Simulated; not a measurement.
# Alloy of AlN and BN (3 of 48 Al sites exchanged), 96 atoms

Wanted: the relaxed alloy cell and its gap (PBEsol).

All numbers are computed with an electronic-structure code (PAW, plane waves).

## Step 1: Starting point

96 atoms (45 Al, 3 B, 48 N); a = 9.238 Å, b = 10.668 Å, c = 9.873 Å, α = 90.00°, β = 90.00°, γ = 90.00°. All atoms were shaken off their sites by about 0.02 Å along each axis.

Plan of the steps: (2) PBEsol cell relaxation at the single k point (¼, ¼, ¼), on 1 × NVIDIA H100 80GB HBM3 with 2 threads of AMD EPYC 7R13.

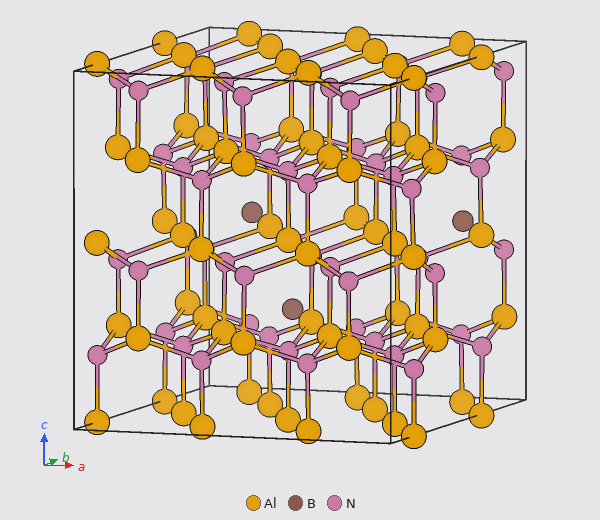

The starting cell, seen slightly off an axis (aluminium amber, boron brown, nitrogen pink). Atoms on faces are repeated.

## Step 2: PBEsol relaxation of the cell and the positions

File in.yaml:

```yaml
crystal:
  lattice:
    - [9.238341, 0.000000, 0.000000]
    - [0.000000, 10.667517, 0.000000]
    - [0.000000, 0.000000, 9.873429]
  atoms:
    - { symbol: Al, position: [0.167949, 0.082248, 0.250756] }
    - { symbol: Al, position: [0.164950, 0.084734, 0.748005] }
    - { symbol: Al, position: [0.998922, 0.333432, 0.250030] }
    - { symbol: Al, position: [0.995915, 0.334028, 0.746524] }
    - { symbol: Al, position: [0.500063, 0.081485, 0.251977] }
    - { symbol: Al, position: [0.500245, 0.084244, 0.750961] }
    - { symbol: Al, position: [0.330633, 0.332744, 0.243203] }
    - { symbol: Al, position: [0.338530, 0.332485, 0.749128] }
    - { symbol: Al, position: [0.164316, 0.585729, 0.247124] }
    - { symbol: Al, position: [0.168144, 0.583250, 0.748603] }
    - { symbol: Al, position: [0.003318, 0.832274, 0.252389] }
    - { symbol: Al, position: [0.997152, 0.836615, 0.746135] }
    - { symbol: Al, position: [0.831710, 0.086299, 0.249770] }
    - { symbol: Al, position: [0.835850, 0.079616, 0.747149] }
    - { symbol: Al, position: [0.663828, 0.335703, 0.245976] }
    - { symbol: Al, position: [0.665406, 0.331744, 0.746640] }
    - { symbol: Al, position: [0.499443, 0.584572, 0.248479] }
    - { symbol: Al, position: [0.500277, 0.584899, 0.749077] }
    - { symbol: Al, position: [0.331790, 0.829061, 0.748528] }
    - { symbol: Al, position: [0.834123, 0.583960, 0.249020] }
    - { symbol: Al, position: [0.833931, 0.584971, 0.748409] }
    - { symbol: Al, position: [0.665950, 0.833698, 0.248884] }
    - { symbol: Al, position: [0.665447, 0.834997, 0.748830] }
    - { symbol: Al, position: [0.001333, 0.165759, 0.500521] }
    - { symbol: Al, position: [0.001189, 0.168461, 0.999830] }
    - { symbol: Al, position: [0.330394, 0.166040, 0.496041] }
    - { symbol: Al, position: [0.334660, 0.166658, 0.000339] }
    - { symbol: Al, position: [0.166649, 0.414494, 0.498626] }
    - { symbol: Al, position: [0.168067, 0.417942, 0.000594] }
    - { symbol: Al, position: [0.001860, 0.666051, 0.500574] }
    - { symbol: Al, position: [0.001423, 0.667126, 0.996570] }
    - { symbol: Al, position: [0.665711, 0.169269, 0.496156] }
    - { symbol: Al, position: [0.668926, 0.167763, 0.001039] }
    - { symbol: Al, position: [0.498401, 0.419523, 0.496945] }
    - { symbol: Al, position: [0.498862, 0.413924, 0.996026] }
    - { symbol: Al, position: [0.336326, 0.661405, 0.499647] }
    - { symbol: Al, position: [0.333623, 0.668902, 0.000592] }
    - { symbol: Al, position: [0.162110, 0.915593, 0.998997] }
    - { symbol: Al, position: [0.834623, 0.417832, 0.500565] }
    - { symbol: Al, position: [0.834644, 0.417594, 0.997037] }
    - { symbol: Al, position: [0.668675, 0.667151, 0.496196] }
    - { symbol: Al, position: [0.666087, 0.665044, 0.000779] }
    - { symbol: Al, position: [0.499849, 0.916723, 0.499493] }
    - { symbol: Al, position: [0.503611, 0.916784, 0.996995] }
    - { symbol: Al, position: [0.834506, 0.915143, 0.997699] }
    - { symbol: B, position: [0.334888, 0.831875, 0.247282] }
    - { symbol: B, position: [0.169687, 0.918598, 0.500280] }
    - { symbol: B, position: [0.834673, 0.920882, 0.501775] }
    - { symbol: N, position: [0.001255, 0.170334, 0.186988] }
    - { symbol: N, position: [0.995392, 0.165901, 0.690651] }
    - { symbol: N, position: [0.332199, 0.165314, 0.185712] }
    - { symbol: N, position: [0.332552, 0.166777, 0.688671] }
    - { symbol: N, position: [0.166188, 0.419100, 0.189204] }
    - { symbol: N, position: [0.164870, 0.420847, 0.687270] }
    - { symbol: N, position: [0.003802, 0.666730, 0.189292] }
    - { symbol: N, position: [0.996604, 0.667013, 0.688007] }
    - { symbol: N, position: [0.665863, 0.166191, 0.190207] }
    - { symbol: N, position: [0.666534, 0.166739, 0.691898] }
    - { symbol: N, position: [0.498921, 0.419431, 0.187309] }
    - { symbol: N, position: [0.498106, 0.415941, 0.689786] }
    - { symbol: N, position: [0.332333, 0.664958, 0.191701] }
    - { symbol: N, position: [0.331818, 0.668965, 0.687669] }
    - { symbol: N, position: [0.163039, 0.913454, 0.188843] }
    - { symbol: N, position: [0.166637, 0.918154, 0.693807] }
    - { symbol: N, position: [0.834081, 0.415259, 0.189248] }
    - { symbol: N, position: [0.830490, 0.416493, 0.689369] }
    - { symbol: N, position: [0.665393, 0.665901, 0.190015] }
    - { symbol: N, position: [0.668809, 0.668238, 0.687483] }
    - { symbol: N, position: [0.498901, 0.915086, 0.189912] }
    - { symbol: N, position: [0.500657, 0.914621, 0.693308] }
    - { symbol: N, position: [0.832705, 0.912123, 0.186727] }
    - { symbol: N, position: [0.832405, 0.915635, 0.685576] }
    - { symbol: N, position: [0.167890, 0.083585, 0.439786] }
    - { symbol: N, position: [0.166552, 0.087173, 0.941588] }
    - { symbol: N, position: [0.997903, 0.331876, 0.434777] }
    - { symbol: N, position: [0.998957, 0.333251, 0.937729] }
    - { symbol: N, position: [0.502582, 0.082990, 0.438854] }
    - { symbol: N, position: [0.496355, 0.084567, 0.939168] }
    - { symbol: N, position: [0.335911, 0.329243, 0.439967] }
    - { symbol: N, position: [0.331945, 0.332746, 0.942158] }
    - { symbol: N, position: [0.163498, 0.581927, 0.440317] }
    - { symbol: N, position: [0.162072, 0.587489, 0.942549] }
    - { symbol: N, position: [0.002927, 0.830301, 0.440098] }
    - { symbol: N, position: [0.002362, 0.831578, 0.938058] }
    - { symbol: N, position: [0.831744, 0.082270, 0.436275] }
    - { symbol: N, position: [0.837164, 0.082328, 0.941116] }
    - { symbol: N, position: [0.665529, 0.336090, 0.438753] }
    - { symbol: N, position: [0.666776, 0.333122, 0.939227] }
    - { symbol: N, position: [0.503428, 0.581255, 0.434855] }
    - { symbol: N, position: [0.501126, 0.585795, 0.941985] }
    - { symbol: N, position: [0.332447, 0.836957, 0.439070] }
    - { symbol: N, position: [0.332019, 0.832420, 0.938313] }
    - { symbol: N, position: [0.836947, 0.586553, 0.440759] }
    - { symbol: N, position: [0.833182, 0.587261, 0.942096] }
    - { symbol: N, position: [0.663360, 0.831957, 0.439445] }
    - { symbol: N, position: [0.670726, 0.832926, 0.942608] }
  symmetry: { detect: false }
kpoints:
  mp_grid: { grid: [1, 1, 1], shift: [0.25, 0.25, 0.25] }
hamiltonian:
  xc: pbesol
scf:
  occupations: { method: fermi_dirac, width: 0.01 }
relax:
  f_tol: 0.03
  max_steps: 80
  escape_saddle: false
  adjacent_minimum: "off"
  cell: { fix: [alpha, beta, gamma] }
output:
  forces: true
  eigenvalues: true
  populations: true
  write_density: true
  write_potential: true
  elf: true
  volumetric_format: npy
```

Run with:

```
> dft run in.yaml --threads 2 --pin off --max-ram 30400MiB --runs-dir r --events-out ev --progress --plain --backend cuda --devices 0, --max-vram 18GiB
```

Standard output, shortened:

```text
Pseudopotentials: kind: paw
Functional definition: PBEsol
[...]
Crystal: 96 atoms, lattice volume = 973.028 Å³
Basis set: ecut = 420 eV, 19025 PW (Γ), exchange–correlation on 128×144×144 points (8 copies of the dense FFT grid, shifted against one another)
Bands: 288, of which v1, the nominal top of the filled ones, is band 192 counted from 1 (191 counted from 0)
Symmetry: 1 space group operations
k-points: 1
[...]
SCF iter   1: F=—  HF=-42358.595893 eV  |F-HF|=—  |Δ(HF+E_count)|=         —  Δρ=1.03e-2  dr2=1.13e0  ethr=1.77e-3  ⟨swp⟩=6.0  Hψ=1311  notcnv=0  defer=38
[...]
[... 3 lines of SCF cycles left out ...]
SCF iter   6: F=—  HF=-42358.258676 eV  |F-HF|=—  |Δ(HF+E_count)|=   1.09e-3  Δρ=1.04e-5  dr2=9.94e-7  ethr=5.36e-9  ⟨swp⟩=2.0  Hψ=480  notcnv=0  defer=92
[...]
SCF converged after 5 iterations
Free energy (F): -42364.245091 eV
[...]
E sigma→0 (E₀):  -42364.245091 eV
Fermi energy:    9.592562 eV
[...]
--- Forces (eV/Å), atoms counted from 1 ---
  atom   1  Al    -0.00017615     0.00477558     0.00056065
  atom   2  Al    -0.00100192    -0.00095332    -0.00153398
[... 6 atoms left out ...]
  atom   9  Al     0.00305318     0.00331148     0.00559717
[... 1 atom left out ...]
  atom  11  Al     0.00230728    -0.00609854     0.00968221
[... 34 atoms left out ...]
  atom  46  B     -0.00892126    -0.00889652    -0.01018976
  atom  47  B     -0.00431148     0.00046799     0.01765094
  atom  48  B      0.00110321    -0.01937058    -0.01215491
[... 14 atoms left out ...]
  atom  63  N      0.00540876     0.00126858    -0.00525544
[... 5 atoms left out ...]
[...]
[... 13 atoms left out ...]
[...]
[... 13 atoms left out ...]
[...]
--- Stress (GPa, compression-positive) ---
        0.020925       0.044633       0.033543
        0.044634       0.018046       0.080497
        0.033543       0.080498       0.013362
  P = ⅓ Tr σ = 0.0174 GPa (0.174 kbar)
--- Band table (eV) ---
[...]
--- Relaxed structure (5 steps of the walk, 5 accepted, 1 SCFs on fresh bases) ---
  F+E_penalty+E_count = -42364.24509108 eV   max|allowed force component| = 1.937e-2 eV/Å   (the final SCF, on the basis selected at the relaxed cell)
  cell:  # Å, volume = 973.6753 Å³
    - [9.244878118371593, 3.931428346386248e-144, -2.7771687455791847e-144]
    - [4.539622289257042e-144, 10.678722550565935, -6.10024440198265e-144]
    - [-2.968084684305888e-144, -5.646143332663369e-144, 9.862650975437179]
  atoms:
    - { symbol: Al, position: [0.17111854299325244, 0.0738942031669708, 0.25301049601165215] }
    - { symbol: Al, position: [0.16742621489218282, 0.07970002847260386, 0.7435575022665439] }
[... 94 atoms left out ...]
--- Löwdin populations: 96 sites ---
  site symbol       q [e]
     0     Al      1.9230
     1     Al      1.9194
[... 94 atoms left out ...]
  spilling = 0.007863 (of n_electrons = 384.000000)
```

It took 78 s on 1 × NVIDIA H100 80GB HBM3 with 2 threads of AMD EPYC 7R13, shared host; peak host memory 1.4 GiB.

Step by step (solves on a freshly chosen basis count as rows, and their energies jump a little):

| accepted step | energy change (eV) | largest force component (eV/Å) | SCF cycles | pressure (GPa) |
| --- | --- | --- | --- | --- |
| 1 | 0.000 | 3.801 | 7 | 2.36 |
| 2 | -4.483 | 2.006 | 7 | 1.26 |
| 3 | -5.913 | 0.453 | 7 | -0.26 |
| 4 | -5.983 | 0.085 | 6 | 0.06 |
| 5 | -5.985 | 0.019 | 5 | 0.01 |
| 6 | -5.986 | 0.019 | 5 | 0.02 |

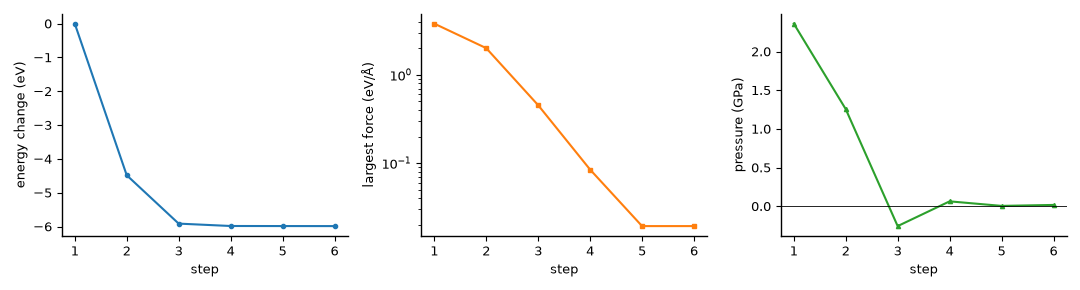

Energy, largest force component and pressure along the relaxation.

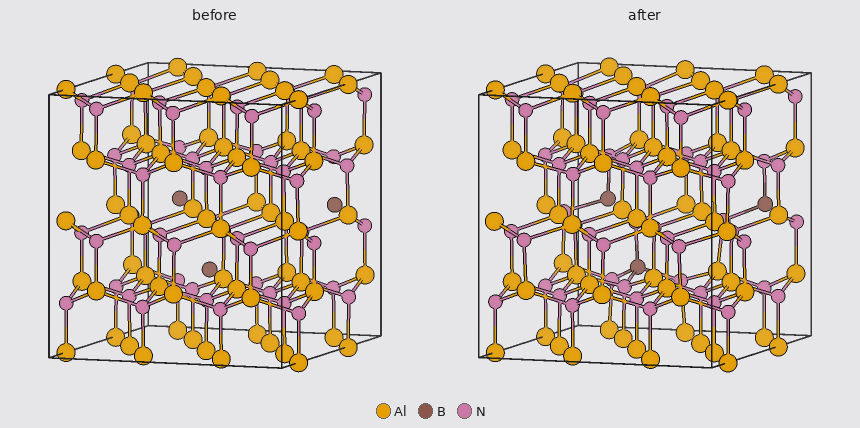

The cell before and after the relaxation.

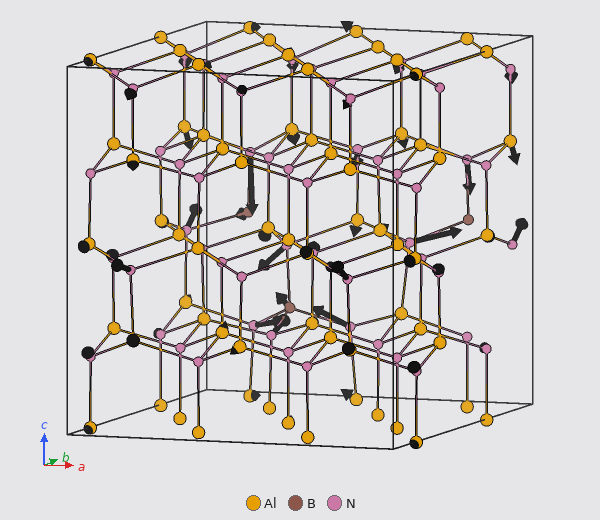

The relaxed cell; black arrows show the larger shifts of the atoms, drawn 5 times longer.

|  | before | after | change |
| --- | --- | --- | --- |
| a (Å) | 9.238 | 9.245 | +0.07 % |
| b (Å) | 10.668 | 10.679 | +0.11 % |
| c (Å) | 9.873 | 9.863 | -0.11 % |
| volume (Å³/atom) | 10.136 | 10.142 | +0.07 % |

Bond lengths by pair after relaxation (within a distance cut, which drops stretched bonds):

| pair | count | mean (Å) | spread (Å) | least | most |
| --- | --- | --- | --- | --- | --- |
| Al–N | 180 | 1.890 | 0.021 | 1.856 | 1.991 |
| B–N | 12 | 1.673 | 0.062 | 1.601 | 1.791 |

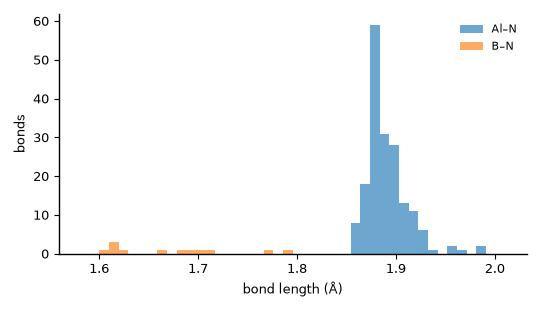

Spread of the bond lengths.

At the single k point (¼, ¼, ¼) the filled levels end at 7.103 eV and the empty ones begin at 12.082 eV, a spacing of 4.98 eV.

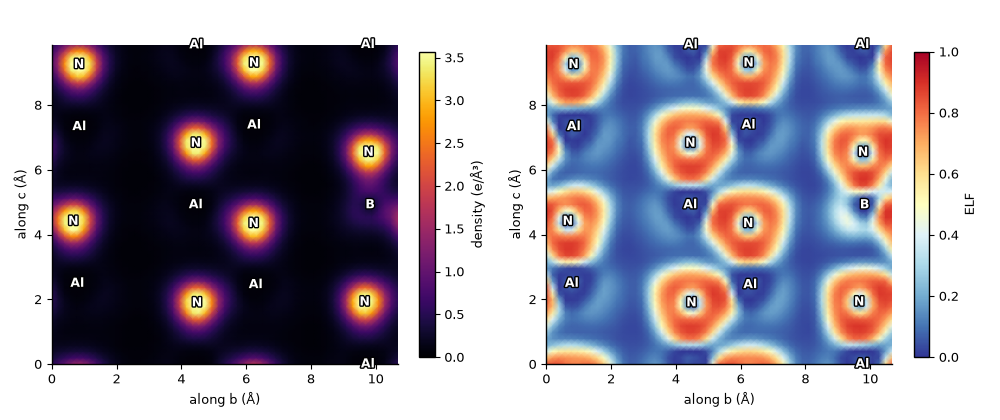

Density (left) and ELF (right) in a lattice plane of the grid's cell (edges 10.68 and 9.86 Å, at 0.169 of the third edge), which holds Al and B and N. Only atoms in the plane are labelled. Both are smooth fields of the valence electrons: close to the nuclei they are not physical.

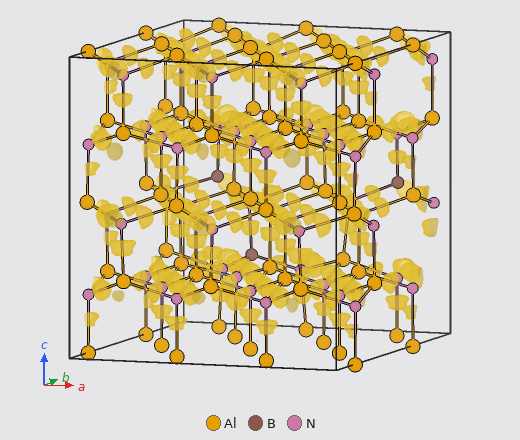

Surface of ELF = 0.85, drawn in one cell.

Maxima of ELF outside the ion cores: 0.91 on the N–Al line, 0.8 Å from N; 0.91 on the N–B line, 0.8 Å from N.

## Step 3: Results

| level | time | top filled to lowest empty (eV) |
| --- | --- | --- |
| PBEsol, relaxation | 78 s (GPU) | 4.98 |

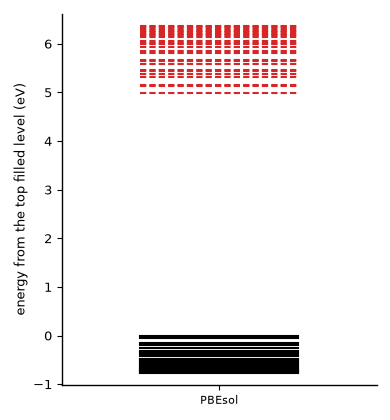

Levels near the gap by PBEsol: filled black, empty red and dashed.

```
     quantity                                                                       value
   relaxation                                            6 recorded steps, 5.99 eV gained
largest shift                                                                0.32 Å (N64)
 relaxed cell  a = 9.245 Å, b = 10.679 Å, c = 9.863 Å, α = 90.00°, β = 90.00°, γ = 90.00°
   mean bonds                                                     Al–N 1.890, B–N 1.673 Å
```

**Reading.** Relaxation gains 5.99 eV, with shifts up to 0.32 Å (N64), while the volume changes by +0.1 %. The mean lengths of the listed bonds run from B–N 1.67 Å to Al–N 1.89 Å. With one k point the spacing samples only the states that fold onto it, so it can exceed the gap over the zone.
